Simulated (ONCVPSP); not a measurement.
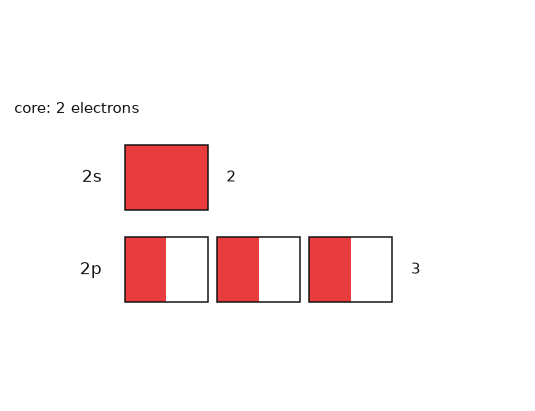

Fig. 1: The valence shells of the reference configuration: a box for each of the 2l + 1 orbitals, shaded by the share of the shell that is filled, with the electron count at the right. The shells are those of the unaltered input.

**Pseudopotential generation, with input and output: N**

- system: nitrogen (N, Z = 7), core [He], reference valence 2s2 2p3, valence charge 5. (This line and the method describe the unaltered input from which the odd one was made.)
- method: ONCV potential, PBE, scalar-relativistic, made with ONCVPSP 4.0.1

The input:
```
# ATOM AND REFERENCE CONFIGURATION
# atsym  z   nc   nv     iexc    psfile
  N 7.00    1    2        4      upf
#
#   n    l    f
    1    0    2.00
    2    0    2.00
    2    1    3.00
#
# PSEUDOPOTENTIAL AND OPTIMIZATION
# lmax
    1
#
#   l,   rc,      ep,       ncon, nbas, qcut
    0    0.70    0.00    4    9    8.00
    1    2.40    0.00    4    7    7.00
    2    2.20    0.03    4    7    4.70
#
# LOCAL POTENTIAL
# lloc, lpopt,  rc(5),   dvloc0
    0    5    0.70    0.00
#
# VANDERBILT-KLEINMAN-BYLANDER PROJECTORs
# l, nproj, debl
    0    0    2.40
    1    2    3.40
    2    2    1.70
#
# MODEL CORE CHARGE
# icmod, fcfact, rcfact
    3    2.50    1.00
#
# LOG DERIVATIVE ANALYSIS
# epsh1, epsh2, depsh
   -2.00    5.00    0.02
#
# OUTPUT GRID
# rlmax, drl
    6.00    0.01
#
# TEST CONFIGURATIONS
# ncnf
    4
# nvcnf
#   n    l    f
    2
    2    0    2.00
    2    1    2.00
#
    2
    2    0    2.00
    2    1    1.00
#
    2
    2    0    2.00
    2    1    0.00
#
    2
    2    0    2.00
    2    1    2.50
#
```

Hardware: 1 CPU thread, shared host.

Command:
```bash
oncvpsp.x < N.dat > N.out
```

Log (extracts):
```
ONCVPSP  (Optimized Norm-Conservinng Vanderbilt PSeudopotential)
scalar-relativistic version 4.0.1

ONCVPSP  (Optimized Norm-Conservinng Vanderbilt PSeudopotential)
scalar-relativistic version 4.0.1 03/01/2019

While it is not required under the terms of the GNU GPL, it is
suggested that you cite D. R. Hamann, Phys. Rev. B 88, 085117 (2013)
in any publication utilizing these pseudopotentials.

Read ERROR, input data file line  17
Program will stop
```

Outcome:

| quantity | value |
| --- | --- |
| outcome | refused by the program |

Diagnosis:

One thing in this input was made wrong on purpose: lmax lowered by one with the lists unchanged. The generator stopped with the message “Read ERROR, input data file line 17”.

Time and hardware: the ONCVPSP run behind this lasted 0.01 s of wall time on one thread (processor not recorded).
